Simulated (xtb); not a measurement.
## Frequency calculation, with input and output: Si3H7SCl (part 1 of 2)

The run: frequency calculation of Si3H7SCl, SMILES [SiH3][SiH2]S[SiH2]Cl. Method and program: GFN2-xTB (xtb 6.7.1).

The geometry was optimised with GFN2-xTB.

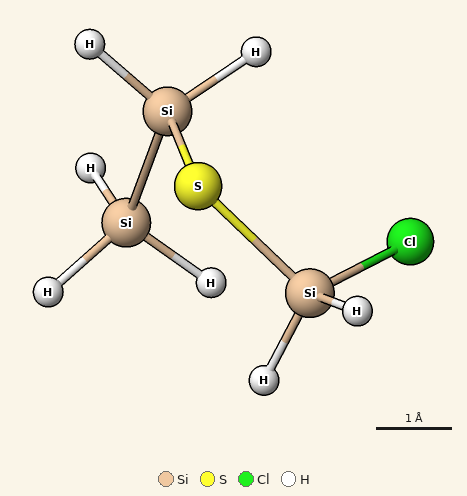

The structure as given in the input (ball-and-stick view, seen at a tilt). Bond lengths as drawn: Cl–Si 2.02 Å, H–Si 1.45 to 1.47 Å, Si–Si 2.31 Å and S–Si 2.13 to 2.19 Å.

**Summary**

| quantity | value |
| --- | --- |
| outcome | converged |
| electrons treated | 32 |
| total energy | −16.645933 hartree |
| dispersion energy | −0.012116 hartree |
| basis functions | 57 |
| HOMO | −10.13 eV |
| LUMO | −6.26 eV |
| zero-point energy | 0.060744 hartree |
| dipole moment | 2.21 D |
| wavenumbers, lowest and highest | 29 and 2377 cm⁻¹ |
| hardware | 1 thread of Intel Xeon @ 2.50GHz (Skylake/Cascade Lake), 189 GiB of memory available, shared host |
| wall time | 3 s |
| peak memory | 0.07 GiB |

**Notes**

Settings noted for this run: method = gfn2-xtb; task = frequencies; x = {"hess_scc_accuracy": 100}; geo = {"prev": "A"}. These settings are looser than, or depart from, a standard set-up, so the numbers are not reference values for this system.

**Input file (input.xyz)**
```
12
start
Si    -1.05117500     1.03450000     1.33912300
Si     1.15469500     0.58482100     0.80052200
S      1.39054400    -1.41138200    -0.05613300
Si     0.05012400    -1.51108000    -1.70769600
Cl    -0.02801100     0.24050400    -2.71200600
H     -1.66606300    -0.02352400     2.14632200
H     -1.89228400     1.20205400     0.14936300
H     -1.11464900     2.27915000     2.10727100
H      2.09924900     0.46189300     1.90621600
H      1.75499400     1.47567000    -0.19312000
H      0.59373700    -2.54589500    -2.56474800
H     -1.29116100    -1.78671100    -1.21511400
```

**File detailed.inp**
```
$hess
   sccacc=100
$end
```

Command:
```bash
xtb input.xyz -I detailed.inp --hess --gfn 2 --uhf 0 | tee out.txt
```

**What the program printed**
```
* xtb version 6.7.1
   ID    Z sym.   atoms
    1   14 Si     1, 2, 4
    2   16 S      3
    3   17 Cl     5
    4    1 H      6-12

           -------------------------------------------------
          |                Calculation Setup                |
           -------------------------------------------------

          program call               : xtb input.xyz -I detailed.inp --hess --gfn 2 --uhf 0
          coordinate file            : input.xyz
          omp threads                :                     1

           -------------------------------------------------
          |                 G F N 2 - x T B                 |
           -------------------------------------------------

      * Hamiltonian:
        H0-scaling (s, p, d)           1.850000    2.230000    2.230000
        zeta-weighting                 0.500000
      * Dispersion:
        s8                             2.700000
        a1                             0.520000
        a2                             5.000000
        s9                             5.000000
      * Repulsion:
        kExp                           1.500000    1.000000
        rExp                           1.000000
      * Coulomb:
        alpha                          2.000000
        third order                    shell-resolved
        anisotropic                    true
        a3                             3.000000
        a5                             4.000000
        cn-shift                       1.200000
        cn-exp                         4.000000
        max-rad                        5.000000

          ...................................................
          :                      SETUP                      :
          :.................................................:
          :  # basis functions                  57          :
          :  # atomic orbitals                  52          :
          :  # shells                           22          :
          :  # electrons                        32          :
          :  max. iterations                   250          :
          :  Hamiltonian                  GFN2-xTB          :
          :  restarted?                      false          :
          :  GBSA solvation                  false          :
          :  PC potential                    false          :
          :  electronic temp.          300.0000000     K    :
          :  accuracy                    1.0000000          :
          :  -> integral cutoff          0.2500000E+02      :
          :  -> integral neglect         0.1000000E-07      :
          :  -> SCF convergence          0.1000000E-05 Eh   :
          :  -> wf. convergence          0.1000000E-03 e    :
          :  Broyden damping             0.4000000          :
          :  net charge                          0          :
          :  unpaired electrons                  0          :
          ...................................................

 iter      E             dE          RMSdq      gap      omega  full diag
   1    -16.5027665 -0.165028E+02  0.921E+00    4.54       0.0  T
   2    -16.7233257 -0.220559E+00  0.332E+00    3.69       1.0  T
   3    -16.7305947 -0.726903E-02  0.265E+00    3.89       1.0  T
   4    -16.7397410 -0.914630E-02  0.126E+00    3.89       1.0  T
   5    -16.7411732 -0.143212E-02  0.785E-01    3.87       1.0  T
   6    -16.7409024  0.270806E-03  0.475E-01    3.92       1.0  T
   7    -16.7413392 -0.436826E-03  0.212E-01    3.88       1.0  T
   8    -16.7413158  0.234168E-04  0.126E-01    3.86       1.0  T
   9    -16.7413669 -0.511166E-04  0.580E-02    3.87       1.0  T
  10    -16.7413681 -0.119716E-05  0.355E-02    3.87       1.0  T
  11    -16.7413704 -0.229895E-05  0.152E-02    3.87       1.9  T
  12    -16.7413707 -0.277482E-06  0.402E-03    3.87       7.2  T
  13    -16.7413707 -0.327056E-07  0.219E-03    3.87      13.2  T
  14    -16.7413707 -0.100998E-07  0.136E-03    3.87      21.2  T
  15    -16.7413707 -0.691888E-08  0.806E-04    3.87      35.8  T
  16    -16.7413707 -0.336951E-08  0.353E-04    3.87      81.7  T

   *** convergence criteria satisfied after 16 iterations ***

         #    Occupation            Energy/Eh            Energy/eV
      -------------------------------------------------------------
         1        2.0000           -1.0662534             -29.0142
       ...           ...                  ...                  ...
        10        2.0000           -0.4442125             -12.0876
        11        2.0000           -0.4408636             -11.9965
        12        2.0000           -0.4375651             -11.9068
        13        2.0000           -0.4218660             -11.4796
        14        2.0000           -0.4140252             -11.2662
        15        2.0000           -0.3915972             -10.6559
        16        2.0000           -0.3721953             -10.1280 (HOMO)
        17                         -0.2300396              -6.2597 (LUMO)
        18                         -0.2266952              -6.1687
        19                         -0.2123582              -5.7786
        20                         -0.2071366              -5.6365
        21                         -0.1963621              -5.3433
       ...                                ...                  ...
        52                          0.8607517              23.4222
      -------------------------------------------------------------
                  HL-Gap            0.1421558 Eh            3.8683 eV
             Fermi-level           -0.3011175 Eh           -8.1938 eV

 SCC (total)                   0 d,  0 h,  0 min,  0.056 sec
 SCC setup                      ...        0 min,  0.000 sec (  0.281%)
 Dispersion                     ...        0 min,  0.000 sec (  0.171%)
 classical contributions        ...        0 min,  0.000 sec (  0.056%)
 integral evaluation            ...        0 min,  0.017 sec ( 30.398%)
 iterations                     ...        0 min,  0.028 sec ( 49.376%)
 molecular gradient             ...        0 min,  0.011 sec ( 19.204%)
 printout                       ...        0 min,  0.000 sec (  0.443%)

         :::::::::::::::::::::::::::::::::::::::::::::::::::::
         ::                     SUMMARY                     ::
         :::::::::::::::::::::::::::::::::::::::::::::::::::::
         :: total energy             -16.645933031445 Eh    ::
         :: gradient norm              0.000073586073 Eh/a0 ::
         :: HOMO-LUMO gap              3.868255224569 eV    ::
         ::.................................................::
         :: SCC energy               -16.741335412425 Eh    ::
         :: -> isotropic ES            0.049602861842 Eh    ::
         :: -> anisotropic ES         -0.000996575668 Eh    ::
         :: -> anisotropic XC          0.002417910597 Eh    ::
         :: -> dispersion             -0.012115632398 Eh    ::
         :: repulsion energy           0.095402380980 Eh    ::
         :: add. restraining           0.000000000000 Eh    ::
         :: total charge               0.000000000000 e     ::
         :::::::::::::::::::::::::::::::::::::::::::::::::::::

           -------------------------------------------------
          |                Numerical Hessian                |
           -------------------------------------------------
step length          :   0.00500
SCC accuracy         : 100.00000
Hessian scale factor :   1.00000
frozen atoms in %    :   0.00000    0
RMS gradient         :   0.00007
estimated CPU  time      0.03 min

writing file <hessian>.

 projected vibrational frequencies (cm⁻¹)
eigval :       -0.00    -0.00    -0.00     0.00     0.00     0.00
eigval :       28.99    37.27    63.51    81.33   121.75   172.13
eigval :      349.74   395.28   458.21   466.85   474.40   478.01
eigval :      505.51   533.19   581.07   599.52   667.02   715.20
eigval :      753.10   761.74   794.78   811.67   813.35  2240.27
eigval :     2243.19  2261.24  2266.81  2299.17  2312.45  2376.69
           -------------------------------------------------
          |                Property Printout                |
           -------------------------------------------------

    * Orbital Energies and Occupations

         #    Occupation            Energy/Eh            Energy/eV
      -------------------------------------------------------------
         1        2.0000           -1.0662524             -29.0142
       ...           ...                  ...                  ...
         4        2.0000           -0.6812710             -18.5383
         5        2.0000           -0.6387192             -17.3804
         6        2.0000           -0.4713779             -12.8268
         7        2.0000           -0.4700130             -12.7897
         8        2.0000           -0.4584447             -12.4749
         9        2.0000           -0.4461059             -12.1392
        10        2.0000           -0.4442127             -12.0876
        11        2.0000           -0.4408637             -11.9965
        12        2.0000           -0.4375634             -11.9067
        13        2.0000           -0.4218654             -11.4795
        14        2.0000           -0.4140249             -11.2662
        15        2.0000           -0.3915970             -10.6559
        16        2.0000           -0.3721957             -10.1280 (HOMO)
        17                         -0.2300391              -6.2597 (LUMO)
        18                         -0.2266949              -6.1687
        19                         -0.2123571              -5.7785
        20                         -0.2071353              -5.6364
        21                         -0.1963605              -5.3432
        22                         -0.1812248              -4.9314
        23                         -0.1759351              -4.7874
        24                         -0.1591735              -4.3313
        25                         -0.1479811              -4.0268
        26                         -0.1176313              -3.2009
        27                         -0.1053886              -2.8678
       ...                                ...                  ...
        52                          0.8607527              23.4223
      -------------------------------------------------------------
                  HL-Gap            0.1421566 Eh            3.8683 eV
             Fermi-level           -0.3011174 Eh           -8.1938 eV
```
